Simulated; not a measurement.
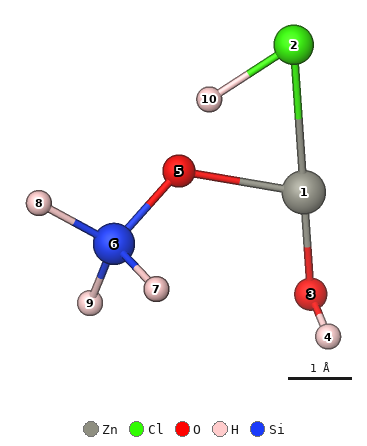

Fig. 1: The input geometry (ball-and-stick view, seen at a tilt; atoms are numbered from 1 in the order of the input). Sticks mark near contacts. Bond lengths as drawn: Cl–H 1.61 Å, Cl–Zn 2.59 Å, H–O 1.01 Å, H–Si 1.46 Å, O–Si 1.68 Å and O–Zn 1.79 to 2.09 Å.

Geometry relaxation, with input and output: ZnSiH₅ClO₂ (part 1 of 2)

ZnSiH₅ClO₂, computed with RKS PBE0/def2-SVP.

The input holds or restrains some coordinates. It belongs to a series of runs on one base structure; here: pulled along the bonds that form and break, towards end B. Figures and captions count atoms from 1; the log counts them from 0 in places.

## The program's output
```
The last accepted step is kept in [file] (removed where the run ends without a failure and the disk answers)
Engine: dft, x86_64-unknown-linux-gnu
Functional definition: PBE0
  parameter a = 0.25
  parameter kappa = 0.804
  parameter beta = 0.06672455060314922
  exchange = (1 - a)*pbe_x(kappa = kappa, mu = beta*pi^2/3) + a*exact_x
  correlation = pbe_c(beta = beta)
1215 factors; integrals over basis functions are off by at most 4.5e-4 eV
mean field evaluation 1: about -72952.3176 eV, gradient 7.3e1 eV
mean field evaluation 2: about -72902.2752 eV, gradient 1.6e2 eV
mean field evaluation 4: about -72961.4662 eV, gradient 1.4e1 eV
mean field evaluation 8: about -72961.8844 eV, gradient 3.4e-1 eV
mean field evaluation 16: about -72961.8848 eV, gradient 8.3e-5 eV
mean field -72961.88481592 eV, -2681.2998116432 hartree, gradient 8.3e-5 eV, S^2 0.000000; 0 other end points of the search recorded, 0 dependent functions left out
the calculation of the forces begins
reference -72961.88485345 eV, -2681.2998130225 hartree; 41, 41 occupied and 79, 79 virtual orbitals, 1215 factors
relax step   1: F+E_penalty+E_count = -72961.88481592 eV  Δ(F+E_penalty+E_count) = +0.000e0 eV  max|allowed force component| = 1.918e0 eV/Å  E_restraint = 25.30416446 eV  max|allowed force component, restraints' pulls added| = 2.595e1 eV/Å  Δτ_max = 0.0000 Å  (28 SCF iters, accepted)
  distance Zn 0 - O 4 = 2.0900 Å
  distance H 9 - Cl 1 = 1.6055 Å
  distance Zn 0 - Cl 1 = 2.5900 Å
  distance H 9 - O 4 = 1.3050 Å
these checks for a lower state are left out or cut short: starts, cluster_reference, orbital_swaps, neighbouring_geometries, increment
1215 factors; integrals over basis functions are off by at most 4.6e-4 eV
mean field -72961.25391177 eV, -2681.2766263434 hartree, gradient 1.3e-5 eV, S^2 0.000000; 0 other end points of the search recorded, 0 dependent functions left out
[... from here on the field's lines of each further geometry are left out, up to the last ...]
relax step   2: F+E_penalty+E_count = -72961.25391177 eV  Δ(F+E_penalty+E_count) = +6.309e-1 eV  max|allowed force component| = 2.945e0 eV/Å  E_restraint = 10.50216691 eV  max|allowed force component, restraints' pulls added| = 1.856e1 eV/Å  Δτ_max = 0.1948 Å  (39 SCF iters, accepted)
relax step   3: F+E_penalty+E_count = -72961.05324020 eV  Δ(F+E_penalty+E_count) = +2.007e-1 eV  max|allowed force component| = 3.467e0 eV/Å  E_restraint = 2.77568140 eV  max|allowed force component, restraints' pulls added| = 8.802e0 eV/Å  Δτ_max = 0.1948 Å  (32 SCF iters, accepted)
relax step   4: F+E_penalty+E_count = -72961.31598575 eV  Δ(F+E_penalty+E_count) = -2.627e-1 eV  max|allowed force component| = 2.058e0 eV/Å  E_restraint = 0.13889874 eV  max|allowed force component, restraints' pulls added| = 2.135e0 eV/Å  Δτ_max = 0.1972 Å  (32 SCF iters, accepted)
relax step   5: F+E_penalty+E_count = -72961.69847367 eV  Δ(F+E_penalty+E_count) = -3.825e-1 eV  max|allowed force component| = 1.045e0 eV/Å  E_restraint = 0.01546223 eV  max|allowed force component, restraints' pulls added| = 9.312e-1 eV/Å  Δτ_max = 0.1982 Å  (31 SCF iters, accepted)
relax step   6: F+E_penalty+E_count = -72961.88236615 eV  Δ(F+E_penalty+E_count) = -1.839e-1 eV  max|allowed force component| = 1.172e0 eV/Å  E_restraint = 0.02097112 eV  max|allowed force component, restraints' pulls added| = 9.977e-1 eV/Å  Δτ_max = 0.1948 Å  (32 SCF iters, accepted)
relax step   7: F+E_penalty+E_count = -72962.01142310 eV  Δ(F+E_penalty+E_count) = -1.291e-1 eV  max|allowed force component| = 1.093e0 eV/Å  E_restraint = 0.01842594 eV  max|allowed force component, restraints' pulls added| = 6.057e-1 eV/Å  Δτ_max = 0.2000 Å  (31 SCF iters, accepted)
relax step   8: F+E_penalty+E_count = -72962.10467769 eV  Δ(F+E_penalty+E_count) = -9.325e-2 eV  max|allowed force component| = 1.038e0 eV/Å  E_restraint = 0.02002409 eV  max|allowed force component, restraints' pulls added| = 4.124e-1 eV/Å  Δτ_max = 0.1977 Å  (31 SCF iters, accepted)
relax step   9: F+E_penalty+E_count = -72962.15298555 eV  Δ(F+E_penalty+E_count) = -4.831e-2 eV  max|allowed force component| = 1.044e0 eV/Å  E_restraint = 0.01989840 eV  max|allowed force component, restraints' pulls added| = 1.744e-1 eV/Å  Δτ_max = 0.2000 Å  (32 SCF iters, accepted)
relax step  10: F+E_penalty+E_count = -72962.17584125 eV  Δ(F+E_penalty+E_count) = -2.286e-2 eV  max|allowed force component| = 1.020e0 eV/Å  E_restraint = 0.01996900 eV  max|allowed force component, restraints' pulls added| = 1.169e-1 eV/Å  Δτ_max = 0.2000 Å  (32 SCF iters, accepted)
relax step  11: F+E_penalty+E_count = -72962.17036712 eV  Δ(F+E_penalty+E_count) = +5.474e-3 eV  max|allowed force component| = 1.031e0 eV/Å  E_restraint = 0.01901355 eV  max|allowed force component, restraints' pulls added| = 8.136e-1 eV/Å  Δτ_max = 0.1951 Å  (31 SCF iters, rejected (line search))
relax step  12: F+E_penalty+E_count = -72962.18113443 eV  Δ(F+E_penalty+E_count) = -5.293e-3 eV  max|allowed force component| = 1.019e0 eV/Å  E_restraint = 0.02002518 eV  max|allowed force component, restraints' pulls added| = 1.517e-1 eV/Å  Δτ_max = 0.0969 Å  (32 SCF iters, accepted)
relax step  13: F+E_penalty+E_count = -72962.18183555 eV  Δ(F+E_penalty+E_count) = -7.011e-4 eV  max|allowed force component| = 1.029e0 eV/Å  E_restraint = 0.01941314 eV  max|allowed force component, restraints' pulls added| = 3.639e-1 eV/Å  Δτ_max = 0.0975 Å  (32 SCF iters, accepted)
relax step  14: F+E_penalty+E_count = -72962.19204636 eV  Δ(F+E_penalty+E_count) = -1.021e-2 eV  max|allowed force component| = 9.917e-1 eV/Å  E_restraint = 0.02080260 eV  max|allowed force component, restraints' pulls added| = 6.277e-2 eV/Å  Δτ_max = 0.1500 Å  (31 SCF iters, accepted)
relax step  15: F+E_penalty+E_count = -72962.13022771 eV  Δ(F+E_penalty+E_count) = +6.182e-2 eV  max|allowed force component| = 2.064e0 eV/Å  E_restraint = 0.02151479 eV  max|allowed force component, restraints' pulls added| = 2.064e0 eV/Å  Δτ_max = 0.1925 Å  (32 SCF iters, rejected (line search))
relax step  16: F+E_penalty+E_count = -72962.19412307 eV  Δ(F+E_penalty+E_count) = -2.077e-3 eV  max|allowed force component| = 9.938e-1 eV/Å  E_restraint = 0.02070311 eV  max|allowed force component, restraints' pulls added| = 7.943e-2 eV/Å  Δτ_max = 0.0560 Å  (32 SCF iters, accepted)
relax step  17: F+E_penalty+E_count = -72962.19463774 eV  Δ(F+E_penalty+E_count) = -5.147e-4 eV  max|allowed force component| = 1.004e0 eV/Å  E_restraint = 0.02036642 eV  max|allowed force component, restraints' pulls added| = 4.434e-1 eV/Å  Δτ_max = 0.0971 Å  (32 SCF iters, accepted)
the calculation of the forces begins
reference -72962.20442656 eV, -2681.3115571175 hartree; 41, 41 occupied and 79, 79 virtual orbitals, 1215 factors
relax step  18: F+E_penalty+E_count = -72962.20438729 eV  Δ(F+E_penalty+E_count) = -9.750e-3 eV  max|allowed force component| = 1.003e0 eV/Å  E_restraint = 0.02041679 eV  max|allowed force component, restraints' pulls added| = 9.244e-2 eV/Å  Δτ_max = 0.1500 Å  (31 SCF iters, accepted)
```

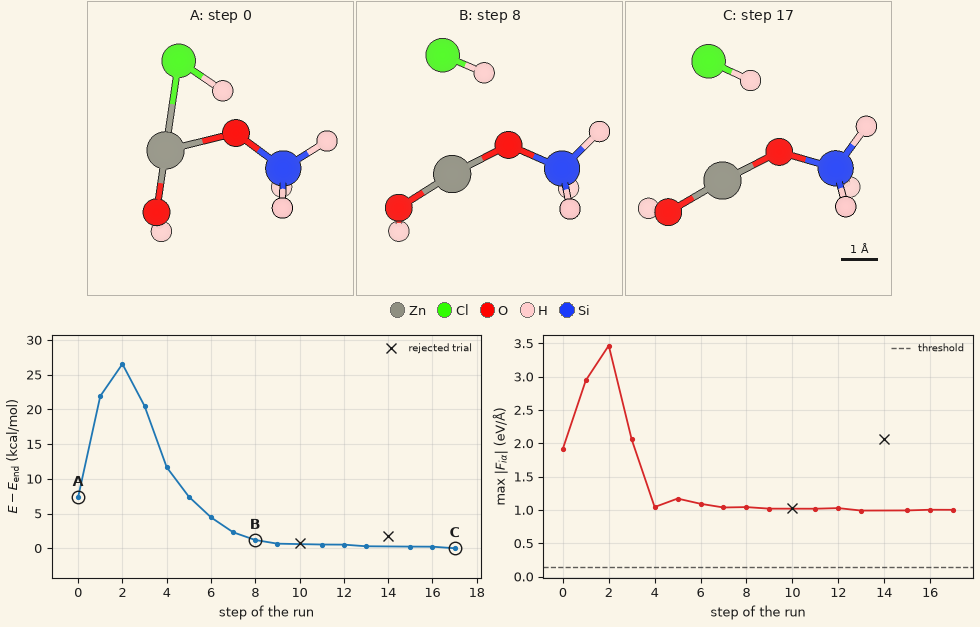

Fig. 2: Frames of the restrained relaxation (ball-and-stick view, seen at an oblique angle) above the curves, on which the letters mark them (the first geometry is step 0 here and step 1 in the log).

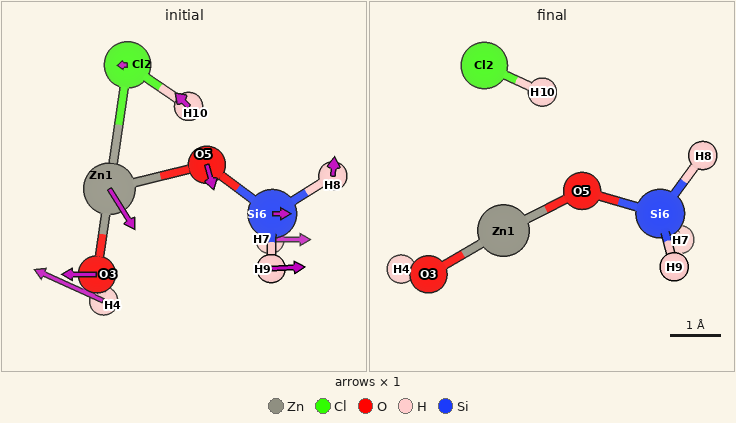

Fig. 3: Before (left) and after (right) the restrained relaxation, at one scale (ball-and-stick view, seen at an oblique angle). The pink arrows give the displacements, at true length. The energy falls by 7.37 kcal/mol in 17 geometry steps. Largest force component: 1.9 eV/Å at the start, 1 eV/Å at the end. The line search rejected the trial steps at points 10, 14 (counted from 0) and went back. H4 moves most after the best rigid fit: 1.57 Å. By element the largest moves are H 1.57 Å, Zn 1.02 Å, O 0.74 Å, Si 0.41 Å, Cl 0.23 Å. Among the contacts that change: Zn1–Cl2 2.590 → 3.436 Å, Zn1–O5 2.090 → 1.787 Å, Cl2–H10 1.606 → 1.334 Å, O3–H4 1.010 → 0.965 Å. Bonds break: Zn1–Cl2 (2.59 → 3.44 Å). Among the angles that change: O3–Zn1–O5 108.4° → 174.0°, Zn1–O5–Si6 125.0° → 136.9°, Zn1–O3–H4 109.5° → 114.1°. (Atoms are counted from 1 in the order of the input.)

```
  distance Zn 0 - O 4 = 1.7870 Å
  distance H 9 - Cl 1 = 1.3344 Å
  distance Zn 0 - Cl 1 = 3.4355 Å
  distance H 9 - O 4 = 2.2022 Å
1215 factors; integrals over basis functions are off by at most 9.8e-4 eV
mean field -72962.20438729 eV, -2681.3115556747 hartree, gradient 2.2e-5 eV, S^2 0.000000; 1 other end points of the search recorded, 0 dependent functions left out
the calculation of the forces begins
reference -72962.20442656 eV, -2681.3115571175 hartree; 41, 41 occupied and 79, 79 virtual orbitals, 1215 factors
Total energy: -72962.20442656 eV, -2681.3115571175 hartree
Atom 0 at    -0.589819    -0.280853    -0.792254 Å, force    -0.055188    -0.009641     0.185249 eV/Å
Atom 1 at     0.220307     0.095726     2.525066 Å, force    -1.002847    -0.306640    -0.466809 eV/Å
Atom 2 at     0.685218     0.237231    -1.893285 Å, force     0.092443    -0.063363     0.007117 eV/Å
Atom 3 at     1.541364    -0.174153    -1.725402 Å, force    -0.076505     0.066131    -0.005242 eV/Å
Atom 4 at    -2.002912    -0.719321     0.209857 Å, force     0.174789     0.074956     0.154243 eV/Å
Atom 5 at    -3.414628    -1.550108     0.005130 Å, force     0.005131    -0.003918    -0.000441 eV/Å
Atom 6 at    -3.169526    -3.015826    -0.194441 Å, force    -0.003492    -0.000153     0.001261 eV/Å
Atom 7 at    -4.268548    -1.378132     1.219351 Å, force     0.001265     0.002468     0.000647 eV/Å
Atom 8 at    -4.178517    -1.056848    -1.186974 Å, force    -0.000719     0.003082     0.002603 eV/Å
Atom 9 at    -0.997140    -0.265916     2.115752 Å, force     0.865122     0.237078     0.121373 eV/Å
Dipole moment:     0.042956    -0.237729    -0.072840 e Å
```

## Trajectory as extended XYZ (Å, eV, eV/Å), 18 frames, from step=1 to step=18
```
10
Properties=species:S:1:pos:R:3:forces:R:3 step=1 energy=-72961.88482
Zn    0.0000    0.0000    0.0000   -1.4446  -0.1732   1.4830
Cl    0.0000    0.0000    2.5900   -0.0321   0.0277  -1.2480
O     0.0000    0.0000   -1.7900    0.9417  -1.9180  -0.8319
H     0.2547   -0.9174   -2.1271   -0.4460   1.9031   0.5796
O    -1.9515   -0.3540    0.6590    1.4935   0.2806   1.6181
Si   -3.0351   -1.4151   -0.0637    0.6599   0.7887   0.5386
H    -2.3748   -2.6940   -0.3089    0.2614  -0.6951  -0.1687
H    -4.1791   -1.6204    0.8200   -0.5174  -0.1389   0.3896
H    -3.4944   -0.8545   -1.3311   -0.1840   0.2169  -0.5239
H    -1.3940   -0.2528    1.8346   -0.7325  -0.2917  -1.8364
10
Properties=species:S:1:pos:R:3:forces:R:3 step=2 energy=-72961.25391
Zn   -0.0855   -0.0126   -0.1311   -2.0198  -0.1596   2.9447
Cl   -0.0345   -0.0057    2.7817   -1.3371  -0.2313  -1.7045
O     0.0076   -0.0073   -1.8454    1.0417  -0.8820  -2.2816
H     0.2546   -0.9124   -2.1306   -0.1252   0.8115  -0.1058
O    -1.9294   -0.3403    0.5200    1.5130   0.3243   1.7334
Si   -3.0406   -1.4193   -0.0735    0.6902   0.7304   0.0098
H    -2.3724   -2.7029   -0.3115    0.1186  -0.6921  -0.1397
H    -4.1838   -1.6205    0.8255   -0.3350  -0.0524   0.3763
H    -3.4989   -0.8536   -1.3398   -0.4173   0.0095  -0.6258
H    -1.2915   -0.2336    1.9876    0.8709   0.1417  -0.2068
10
Properties=species:S:1:pos:R:3:forces:R:3 step=3 energy=-72961.05324
Zn   -0.1700   -0.0221   -0.2246   -1.9889  -0.0574   3.4675
Cl   -0.0589   -0.0105    2.9115   -1.1839  -0.2231  -1.2575
O     0.0269   -0.0098   -1.8941    1.3032  -0.0981  -3.2063
H     0.2566   -0.9121   -2.1410    0.1247   0.0169  -0.5055
O    -1.9162   -0.3260    0.3858    1.0895   0.4598   1.9937
Si   -3.0391   -1.4180   -0.0841    0.3718   0.4209  -0.4194
H    -2.3723   -2.7132   -0.3132    0.0185  -0.6111  -0.0835
H    -4.1852   -1.6196    0.8306   -0.1141   0.0320   0.3202
H    -3.5085   -0.8566   -1.3511   -0.5940  -0.1603  -0.6545
H    -1.2076   -0.2203    2.1629    0.9732   0.2205   0.3453
10
Properties=species:S:1:pos:R:3:forces:R:3 step=4 energy=-72961.31599
Zn   -0.2787   -0.0075   -0.3033   -0.7964   0.0982   0.9093
Cl   -0.0556   -0.0130    3.0596   -0.5530  -0.1090  -0.6631
O     0.1105   -0.0035   -1.9951    1.0973  -0.0374  -1.2454
H     0.2760   -0.9307   -2.2007    0.1572  -0.0085  -0.4140
O    -1.9235   -0.3072    0.3349    0.2854   0.4424   2.0582
Si   -3.0357   -1.4069   -0.1075   -0.2111  -0.1518  -0.4528
H    -2.3817   -2.7337   -0.3133   -0.0501  -0.2368  -0.0626
H    -4.1751   -1.6151    0.8396    0.1061   0.1228   0.1338
H    -3.5511   -0.8765   -1.3855   -0.4456  -0.2377  -0.4088
H    -1.1594   -0.2140    2.3540    0.4103   0.1179   0.1453
10
Properties=species:S:1:pos:R:3:forces:R:3 step=5 energy=-72961.69847
Zn   -0.3713    0.0169   -0.3698   -0.3699  -0.1360  -0.6589
Cl    0.0149   -0.0187    3.0579   -1.0443  -0.1191  -0.7374
O     0.3004    0.0307   -2.0403    0.3491  -0.0465   0.4545
H     0.4072   -0.9015   -2.2756    0.1223   0.1290  -0.1529
O    -1.9526   -0.3389    0.4091    0.1869   0.2611   1.0446
Si   -3.0842   -1.4094   -0.1125   -0.0636  -0.2477  -0.1444
H    -2.4602   -2.7608   -0.3276   -0.0528  -0.0147  -0.0595
H    -4.1882   -1.6042    0.8790    0.0453   0.1302   0.0223
H    -3.6595   -0.9432   -1.4111   -0.1125  -0.0687  -0.0337
H    -1.1808   -0.1792    2.4736    0.9396   0.1125   0.2654
10
Properties=species:S:1:pos:R:3:forces:R:3 step=6 energy=-72961.88237
Zn   -0.4718   -0.0170   -0.4466    0.2060  -0.0966  -1.0309
Cl    0.0558    0.0002    2.9733   -1.1717  -0.1512  -0.5807
O     0.4879    0.0709   -2.0061   -0.3290  -0.2957   0.9977
H     0.5319   -0.8443   -2.3315    0.0910   0.3456   0.0251
O    -1.9893   -0.3683    0.4643    0.2385   0.1382   0.3808
Si   -3.1287   -1.4298   -0.0874   -0.0875  -0.1268  -0.0249
H    -2.5167   -2.7830   -0.3369   -0.0675   0.0262   0.0225
H    -4.2212   -1.5768    0.9208    0.0097   0.0062   0.0021
H    -3.7271   -0.9792   -1.3883   -0.0048   0.0052   0.0471
H    -1.1950   -0.1809    2.5212    1.1153   0.1488   0.1612
```

Timing: the PBE0/def2-SVP relaxation behind this (10 atoms in its input) took 23 s of wall time on 4 threads of Intel Xeon 6975P-C (Granite Rapids), with a peak memory of 0.33 GiB. Command: `dft run input.yaml --threads 4 --pin off --max-ram 5120MiB --backend cpu --events-out ev --progress --plain --runs-dir out`. The host was shared, so the time is rough. The program was a development build.
